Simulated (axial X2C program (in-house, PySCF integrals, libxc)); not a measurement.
# Relativistic diatomic calculation for SbCr

- system: SbCr, single determinant with Ω = 9/2 (not the lowest found). The distance is the PBE0 minimum at charge 0.
- method: expectation values, HF and Kohn-Sham, two-component X2C with atomic mean-field Coulomb and Gaunt terms, Sb dyall-cv3z, Cr dyall-cv3z (cores contracted) (axial X2C program (in-house, PySCF integrals, libxc))

**Input**
```
{"zs": [51, 24], "q": 0, "bas": ["dyall-cv3z", "dyall-cv3z"], "r0": 2.62, "levels": ["PBE0", "HF", "PBE", "PBE50", "TPSSh"], "nst": 3}
```

The line is the task of a batch: nuclear charges, charge, bases, the levels to run, a first guess of the distance and further settings. This report covers the levels named above. The log is that of the reference distance, started from orbitals converged before.

Hardware: 1 thread of Arm Neoverse N1, 16 GiB of memory available, shared host.

Launched within a batch (the task file carries these settings):
```bash
python <driver script> task.json out
```

**The program's output**
```
two-component X2C + atomic mean field  PBE0
basis functions 232  fitting functions 1259  grid points 5803
iter        total energy     max residual
   1      -7528.108264564     2.02e-05
   2      -7528.108264577     1.26e-05
   3      -7528.108264584     9.83e-06
converged
one-electron -10813.62860111  Coulomb 3273.42740346  exact exchange -54.31058057  xc functional -166.38381087  nuclear repulsion 236.82373169  atomic mean-field constant -4.03640717
```

**Expectation values by level of theory**

```csv
quantity,PBE0,HF,PBE,PBE50,TPSSh
effective field for an electron dipole moment (GV/cm),1.04,−4.45,1.52,0.534,1.15
field gradient at the first nucleus (a.u.),−2.79,2.47,−2.17,−2.07,−2.48
field gradient at the second nucleus (a.u.),0.103,−0.200,0.254,−0.0564,0.190
"A∥/gI, first nucleus (MHz)",329,81.8,330,262,332
"A∥/gI, second nucleus (MHz)",142,56.0,173,107,154
```

Each column comes from one determinant with 3 or more unpaired spinors, which can mix states, in a basis with contracted cores. The levels disagree widely: the effective field runs from −4.45 to 1.52 GV/cm, A∥/gI at the first nucleus runs from 81.8 to 332 MHz, A∥/gI at the second nucleus runs from 56.0 to 173 MHz, the field gradient at the first nucleus runs from −2.79 to 2.47 a.u. and the field gradient at the second nucleus runs from −0.200 to 0.254 a.u. They may not all have settled in the same state, and these values aren't reliable properties of the molecule.

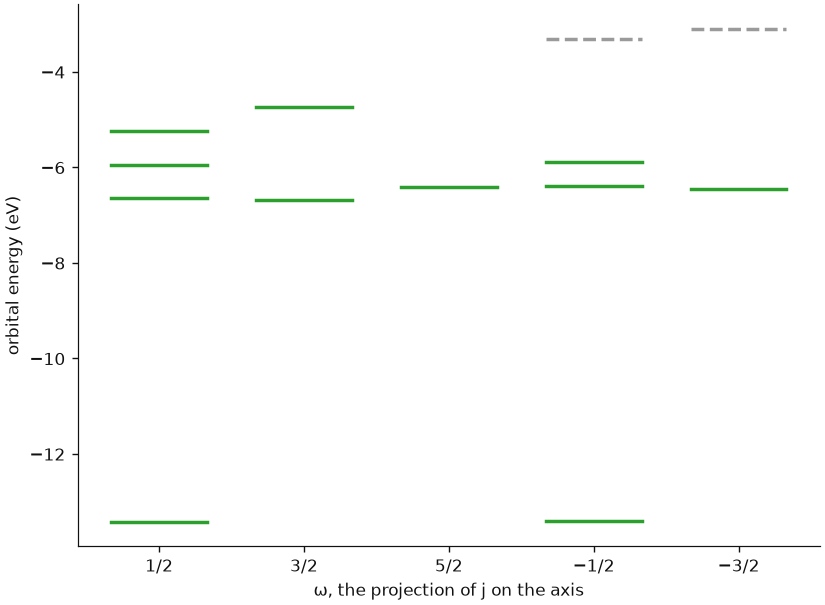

**Figure 1.** Orbital energies (PBE0) near the frontier at 2.73 Å, filled (solid) and empty (dashed). The highest filled spinor (3/2; 78 % Sb p, 11 % Cr d) lies at −4.73 eV, the lowest empty one (−1/2; 74 % Sb p, 11 % Cr p) at −3.30 eV.

**Results in brief**

- outcome: converged; the levels of theory disagree widely
- wall time: 14 s
- peak memory: 0.52 GiB
